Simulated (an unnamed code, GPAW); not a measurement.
# Ballistic transport through ethane-1,2-dithiol between two Ir chains, from relaxation to T(E), part 4 of 4

Aim: the conductance of ethane-1,2-dithiol between two Ir chains after relaxation, and whether geometry, basis or functional moves it most.

GPAW 26.7.0 and the unnamed code; unnamed-code plane waves; relaxation of the junction with the lead ends held; PAW set soft_1 (the session's first sound run).

So far, transmission at the Fermi level (one spin): step 3 (plane waves, PBE) 0.274; step 5 (GPAW, szp: basis = "szp(dzp)", PBE, GPAW) 0.318; step 6 (GPAW, sz: basis = "sz(dzp)", PBE, GPAW) 0.275; step 7 (LDA in the dzp basis: xc = "LDA") 0.318; step 8 (without the relaxation: geometry = "as built", PBE, GPAW) 0.292.

## Step 11: Density threshold 0.001: conv = 0.001

The Hamiltonian is taken from the last density. The density threshold is one of the tests that end the cycle; the energy must settle too, so a loose value may not be the test that decides.

This step: GPAW LCAO, PAW setups; Landauer transmission from Green's functions with principal layers (ASE), zero bias (GPAW 26.7.0).

The input, run.py:

```python
import json
import numpy as np
from ase import Atoms
from ase.transport.calculators import TransportCalculator
from gpaw import GPAW, FermiDirac
from gpaw.lcao.tools import get_lcao_hamiltonian
from scipy.linalg import eigh

# The junction with lead layers at both ends, along the third cell vector
device = Atoms(
    ['Ir', 'Ir', 'Ir', 'Ir', 'Ir', 'Ir', 'Ir', 'Ir', 'S', 'H', 'H', 'C', 'C', 'H', 'H', 'S', 'Ir', 'Ir', 'Ir', 'Ir', 'Ir', 'Ir', 'Ir', 'Ir'],
    positions=[
        [4.66651, 4.50000, 1.15000],
        [4.66651, 4.50000, 3.45000],
        [4.66651, 4.50000, 5.75000],
        [4.66651, 4.50000, 8.05000],
        [4.66651, 4.50000, 10.35000],
        [4.66651, 4.50000, 12.65000],
        [5.18017, 3.43923, 14.63626],
        [4.74639, 4.31685, 16.70108],
        [5.06199, 3.65310, 18.76073],
        [5.87677, 3.93711, 21.67203],
        [5.14222, 5.75610, 20.05364],
        [4.55250, 4.83982, 20.17778],
        [4.81509, 4.17307, 21.53304],
        [4.22384, 3.25798, 21.65834],
        [3.49061, 5.07378, 20.03745],
        [4.31285, 5.36217, 22.95079],
        [4.60518, 4.68442, 25.00940],
        [4.19508, 5.58048, 27.07121],
        [4.66651, 4.50000, 29.05737],
        [4.66651, 4.50000, 31.35737],
        [4.66651, 4.50000, 33.65737],
        [4.66651, 4.50000, 35.95737],
        [4.66651, 4.50000, 38.25737],
        [4.66651, 4.50000, 40.55737]],
    cell=[[9.33303, 0.0, 0.0], [0.0, 9.0, 0.0], [0.0, 0.0, 41.70737]],
    pbc=True)

# One principal layer of the lead: the first 5 atoms of the device
lead = Atoms(
    ['Ir', 'Ir', 'Ir', 'Ir', 'Ir'],
    positions=[
        [4.66651, 4.50000, 1.15000],
        [4.66651, 4.50000, 3.45000],
        [4.66651, 4.50000, 5.75000],
        [4.66651, 4.50000, 8.05000],
        [4.66651, 4.50000, 10.35000]],
    cell=[[9.33303, 0.0, 0.0], [0.0, 9.0, 0.0], [0.0, 0.0, 11.5]],
    pbc=True)

settings = dict(mode='lcao', basis='dzp', xc='PBE', h=0.2,
                occupations=FermiDirac(0.1), maxiter=250,
                mixer=dict(beta=0.1, nmaxold=8, weight=100.0),
                convergence=dict(density=0.001))
energies = np.arange(-2, 2 + 1e-9, 0.025)
eta = 0.0001
n1, n2 = 1, 1
# k and -k transmit alike, so half of the mesh across the current serves
mesh = [(i, j) for i in range(n1) for j in range(n2) if (i, j) <= (-i % n1, -j % n2)]
weights = np.array([1 if (i, j) == (-i % n1, -j % n2) else 2 for i, j in mesh]) / (n1 * n2)

# [... helper functions left out ...]
fermi_lead = ground_state(lead, (1, 1, 10), 'lead.txt')
fermi_device = ground_state(device, (1, 1, 2), 'device.txt')
# [... loop over the mesh left out, but for ...]
        # Shift the lead onto the potential of the device's first layer
        shift = ((H[:, 0, 0] - H0[:, 0, 0]) / S0[0, 0]).real.mean()
# [...]
kT = 8.617333e-5 * 300
bias = [0.1, 0.2, 0.5, 1.0, 1.5, 2.0]
# [... integrals and printing left out ...]
```

Started as:

```console
$ OMP_NUM_THREADS=1 OPENBLAS_NUM_THREADS=1 python run.py
```

The log of the run:

```text
basis functions: device 504, principal layer 135
Fermi level: lead -3.9317 eV, device -3.7129 eV; lead shifted by -0.0049 eV
largest coupling past the next layer 1.48e-06 eV, largest misfit of the first layer 0.115 eV
  E-E_F (eV)   T (one spin)  [channel counts left out]
    -2.000    2.7254e-01
    -1.975    2.4037e-01
    -1.950    2.1754e-01
    -1.925    1.9837e-01
    -1.900    1.8128e-01
    -1.875    1.6246e-01
    -1.850    1.5229e-01
    -1.825    1.3986e-01
    -1.800    1.2913e-01
    -1.775    1.2012e-01
    -1.750    1.1131e-01
    -1.725    1.1532e-01
    -1.700    1.1385e-01
    -1.675    1.1898e-01
    -1.650    1.3079e-01
    -1.625    1.5012e-01
[...]
1.825    1.2714e-01
     1.850    1.2402e-01
     1.875    1.1982e-01
     1.900    1.1420e-01
     1.925    1.0532e-01
     1.950    7.7713e-02
     1.975    6.7732e-02
     2.000    6.1209e-02
conductance at 300 K: 0.27353 G0 a cell; thermopower -2.024 uV/K
current from the zero-bias T(E) at 0.1 V: 2.1044 uA
current from the zero-bias T(E) at 0.2 V: 4.1758 uA
current from the zero-bias T(E) at 0.5 V: 10.873 uA
current from the zero-bias T(E) at 1.0 V: 27.261 uA
current from the zero-bias T(E) at 1.5 V: 45.272 uA
current from the zero-bias T(E) at 2.0 V: 53.271 uA
```

Numbers from this step:

- conductance: 0.2735 G₀
- largest misfit of the first principal layer: 0.1148 eV
- shift that aligns the lead: -0.004944 eV
- transmission at the Fermi level (one spin): 0.2825

One spin. Transmission, zone mean against energy, zero at the Fermi level:

```
energy (eV)  transmission, zone mean
     -2.000                    0.273
     -1.800                    0.129
     -1.600                    0.176
     -1.550                    0.217
     -1.400                    0.106
     -1.200                   0.0415
     -1.000                   0.0716
     -0.900                    0.182
     -0.800                    0.424
     -0.650                    0.720
     -0.600                    0.686
     -0.400                    0.380
     -0.200                    0.250
      0.000                    0.282
      0.200                    0.333
      0.400                    0.577
      0.425                    0.635
      0.600                    0.262
      0.800                    0.209
      1.000                    0.103
      1.200                   0.0940
      1.400                    0.104
      1.600                    0.124
      1.800                    0.129
      2.000                   0.0612
```

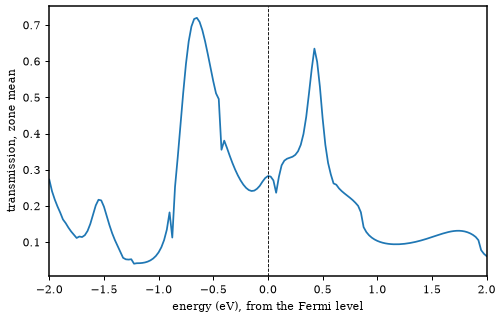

Transmission, zone mean against energy.

Not self-consistent under bias; the bias window is split evenly. The current through one cell, from the zero-bias transmission by bias:

```
bias (V)  current through one cell, from the zero-bias transmission (μA)
   0.100                                                            2.10
   0.200                                                            4.18
   0.500                                                            10.9
   1.000                                                            27.3
   1.500                                                            45.3
   2.000                                                            53.3
```

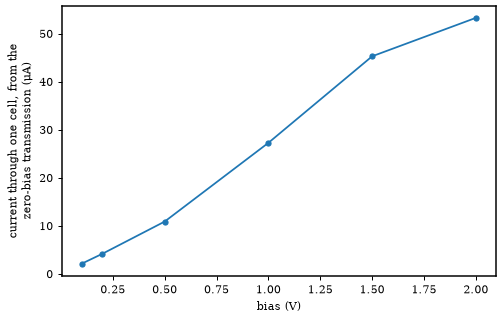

Current through one cell, from the zero-bias transmission, plotted against bias.

Table of transmission of the three most open eigenchannels by energy, zero at the Fermi level:

```
energy (eV)  channel 1  channel 2  channel 3
     -2.000      0.225     0.0298     0.0178
     -1.800     0.0996     0.0174     0.0122
     -1.600      0.170    0.00528     3.5e-4
     -1.400      0.103    0.00184     7.2e-4
     -1.200     0.0404     6.7e-4     4.5e-4
     -1.000     0.0709     4.1e-4     2.7e-4
     -0.800      0.423     4.4e-4     2.5e-4
     -0.600      0.685     8.9e-4     1.6e-4
     -0.400      0.377    0.00271     2.9e-4
     -0.200      0.229     0.0201     7.7e-4
      0.000      0.165      0.117     7.1e-4
      0.200      0.299     0.0340     4.6e-5
      0.400      0.309      0.269     6.2e-6
      0.600      0.235     0.0267     1.1e-6
      0.800      0.207    0.00182     2.0e-7
      1.000      0.103     4.3e-4    2.2e-10
      1.200     0.0938     1.8e-4    3.1e-10
      1.400      0.104     1.0e-4     1.7e-7
      1.600      0.124     6.3e-5     2.4e-6
      1.800      0.129     3.1e-5     1.1e-5
      2.000     0.0612    4.5e-12    3.9e-12
```

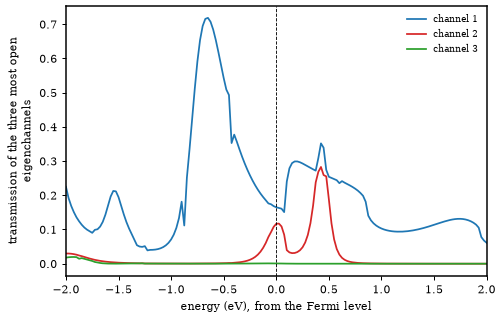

Transmission of the three most open eigenchannels against energy.

The conductance, 0.274 G₀, lies 0.2 % above that of the dzp run.

## Step 12: What came out

| Quantity | Value |
| --- | --- |
| conductance | 0.273 G₀ |
| transmission at the Fermi level, mean of the spins | 0.282 |

What this shows: In the dzp basis the junction conducts 0.273 G₀ at 300 K, with T = 0.282 a spin at the Fermi level; the sz basis reaches that conductance within 10 %. Relaxation moved atoms by up to 1.6 Å and took the conductance from 0.280 to 0.273 G₀, as a ratio about as much as the step from dzp to the minimal basis. Plane waves (PBE) give T = 0.274 there. At the Fermi level two eigenchannels carry the current (0.16 and 0.12). Measured against the first run (pw-pbe), the nearest curve is that of dzp (r.m.s. 0.071) and the farthest that of asbuilt (0.25). Wall time: 112 s (pw-pbe), on a shared host; the plane-wave run used 4 threads. Moves of this size go well beyond a change of bond lengths: the free chain atoms or the scatterer took up a new arrangement, and the name in the title describes the start. The leads kept an estimated spacing and the cell its length, so the junction may be under some tension or compression. The run had no spin polarisation, so a magnetic state, which chains and small molecules with open shells often have, wasn't tested. Spin-orbit coupling is left out, which matters for the heavy atoms here. Semilocal functionals put molecular levels too near the Fermi level, so such conductances usually come out too high, and chain electrodes have a sharper density of states than real ones. An evenly spaced straight chain is an idealisation: free chains tend to dimerise, zigzag or, where a band edge lies near the Fermi level, turn magnetic. The currents use the zero-bias T(E) throughout, which holds only while the bias is small against the distance to the nearest feature. Within about eight thermal energies of the Fermi level ln T(E) bends sharply from one computed energy to the next, or the lead's channel count changes, so the thermal averages, above all the thermopower, rest on an interpolation that may be rough.

[Logs are printed without paths, hosts, clocks, repeated set-up lines and the standing remarks that a program may print on its own settings, such as how far it seeks lower states.]

[Hosts, paths, dates, database ids (printed as entryN), source tags and the programs' standing remarks are cut or masked in the printed files.]
